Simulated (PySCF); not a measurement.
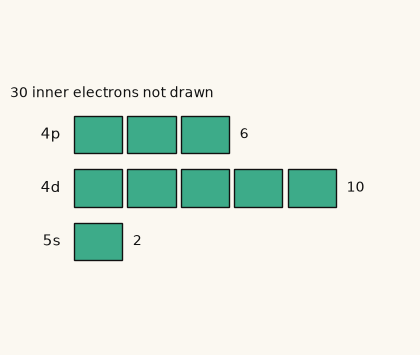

**Figure 1.** The outer shells of the nominal configuration: a box for each of the 2l + 1 orbitals, shaded by the share of the shell that is filled, with the electron count at the right.

Atomic calculation for Ag⁻

System: Ag⁻, configuration 1s2 2s2 2p6 3s2 3p6 3d10 4s2 4p6 4d10 5s2, multiplicity 1.
Method: unrestricted PBE, x2c-QZVPPall plus 1 even-tempered diffuse shell per l, spin-free X2C-1e, Gaussian nucleus (PySCF).

## Results in brief

- outcome: converged; a filled orbital lies above zero
- total energy: −5315.1093 hartree
- SCF iterations: 7
- hardware: 1 CPU thread, shared host
- CPU time: 1.9 s (integrals apart)

## Remarks

The highest filled orbital (5s, 0.946 eV) lies above zero. That is common for anions, where the functional's self-interaction leaves the outer electrons unbound; only the finite basis holds them, so such levels depend on it. Radii and densities are those of the two-component orbitals, without the picture-change correction, so the innermost s shells come out slightly too small (about 1 % for 1s near Z = 40, more for heavier atoms).

## Input file
```python
from pyscf import gto, scf, dft, mp, cc
import basis_set_exchange as bse
mol = gto.M(atom="Ag 0 0 0", charge=-1, spin=0, symmetry="D2h",
            basis=gto.basis.parse(bse.get_basis("x2c-QZVPPall", elements=["Ag"], fmt="nwchem", augment_diffuse=1)),
            nucmod="G")
mf = dft.UKS(mol, xc="PBE").sfx2c1e()
mf.irrep_nelec = {'Ag': (9, 9), 'B1g': (2, 2), 'B2g': (2, 2), 'B3g': (2, 2), 'B1u': (3, 3), 'B2u': (3, 3), 'B3u': (3, 3)}
mf.kernel()
```

The script is an equivalent of what the driver set up; the driver started from orbitals of its own, so the log can be shorter than this script's would be, and it computed the properties (radii, ⟨L²⟩, response) afterwards. It held the occupations shell by shell, which the script's counts by irreducible representation don't always enforce.

## The program's output (extracts)
```
damping factor = 0
level_shift factor = 0
DIIS = <class 'pyscf.scf.diis.CDIIS'>
diis_start_cycle = 1
diis_space = 10
diis_damp = 0
SCF conv_tol = 1e-09
SCF conv_tol_grad = None
number electrons alpha = 24  beta = 24
XC functionals = PBE
    J. P. Perdew, K. Burke, and M. Ernzerhof.,  Phys. Rev. Lett. 77, 3865 (1996)
    J. P. Perdew, K. Burke, and M. Ernzerhof.,  Phys. Rev. Lett. 78, 1396 (1997)
    J. P. Perdew, K. Burke, and M. Ernzerhof.,  Phys. Rev. Lett. 77, 3865 (1996)
    J. P. Perdew, K. Burke, and M. Ernzerhof.,  Phys. Rev. Lett. 78, 1396 (1997)
cycle= 1 E= -5315.10606885484  delta_E= -0.0373  |g|= 0.13  |ddm|= 0.567
cycle= 2 E= -5315.09733765403  delta_E= 0.00873  |g|= 0.253  |ddm|= 0.23
cycle= 3 E= -5315.10892564111  delta_E= -0.0116  |g|= 0.0211  |ddm|= 0.163
cycle= 4 E= -5315.10922275477  delta_E= -0.000297  |g|= 0.0113  |ddm|= 0.111
cycle= 5 E= -5315.10927733125  delta_E= -5.46e-05  |g|= 0.000598  |ddm|= 0.0201
cycle= 6 E= -5315.10927788503  delta_E= -5.54e-07  |g|= 2.43e-05  |ddm|= 0.00452
cycle= 7 E= -5315.10927788539  delta_E= -3.63e-10  |g|= 1.73e-06  |ddm|= 0.000295
converged SCF energy = -5315.10927788539  <S^2> = 0  2S+1 = 1
```

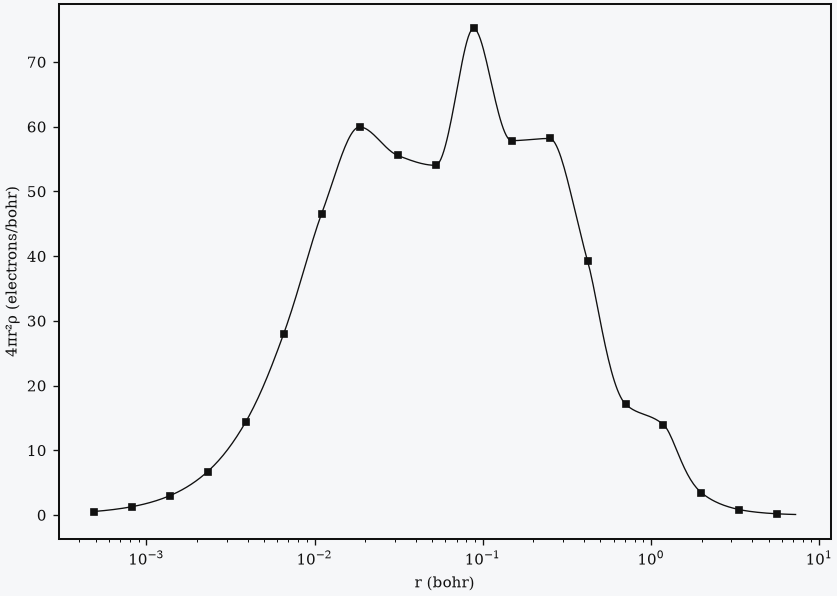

**Figure 2.** Spherically averaged radial density 4πr²ρ of the mean field; markers are the stored points, which are sparse, and the line is a monotone interpolation between them. The largest stored value is 75.2 electrons/bohr at r = 0.088 bohr. Root-mean-square radii of the shells: 3s 0.394, 3p 0.396, 4s 0.971, 4p 1.07, 4d 1.62, 5s 4.44 bohr. That of 5s is set by the basis, since the level lies above zero.
